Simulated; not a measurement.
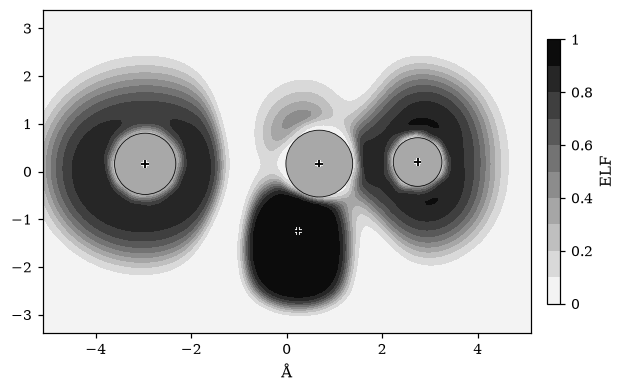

The electron localisation function on a plane through atoms (crosses mark nuclei in the plane; grey discs cover the cores).

Method: RKS PBE0-D4/def2-TZVPP.

Candidates:
A. GeH$_{5}$NO
B. CH$_{2}$BClO···CH$_{4}$
C. ClH$_{3}$Si···HBr

Which candidate gave the map?

Candidate C: ClH$_{3}$Si···HBr on the plane of atoms H4, Si1 and Cl5, which holds Si, Br, H and Cl. Si1···Br2 (3.65 Å): the ELF dips to about 0 between them: a weak contact between the two molecules. Si–Cl (2.06 Å): the ELF peaks at about 0.90 between the atoms, as expected for a polar covalent bond.

Timing: 3 timed runs behind this (PBE0-D4/def2-TZVPP; inputs of 7 to 11 atoms) took 1.6 to 2.8 s of wall time each, on 4 threads of Arm Neoverse V1 or Arm Neoverse V2. The hosts were shared, and the program was a development build.
